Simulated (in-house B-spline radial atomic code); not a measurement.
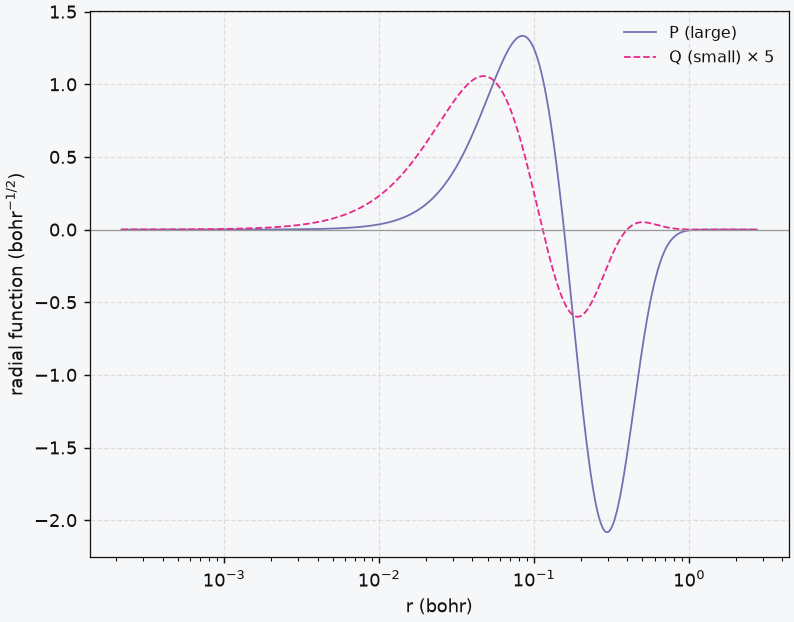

System: the U⁵²⁺ ion, configuration [Ar] 3d10 4s2 4p5 4d4 6p1 (4p1/2: 2, 4p3/2: 3, 4d3/2: 1, 4d5/2: 3, 6p1/2: 1). Method: Dirac-Hartree-Fock, average of configuration, Fermi nucleus, basis-set limit; computed with an in-house B-spline radial code.

```
Z = 92
electrons = 40.0
configuration = 1s2 2s2 2p6 3s2 3p6 3d10 4s2 4p-2 4p+3 4d-1 4d+3 6p-1
hamiltonian = dirac
method = hf
spin_polarised = False
nucleus = fermi
rms_radius = 5.8571
mass_number = 238
atomic_mass = 238.050786936
speed_of_light = 137.035999084
```

The plot shows the large and small radial components of the 4d3/2 spinor.

Describe it and give its main numbers.

Answer. The spinor has κ = 2: the large component has l = 2 and 1 radial node (r = 0.156 bohr), the small one has l = 1. The small component carries 0.39 % of the norm; ⟨r⟩ = 0.303 bohr and the eigenvalue is −3111 eV.

Run time: the run behind this took 0.81 s on one thread (processor not recorded).
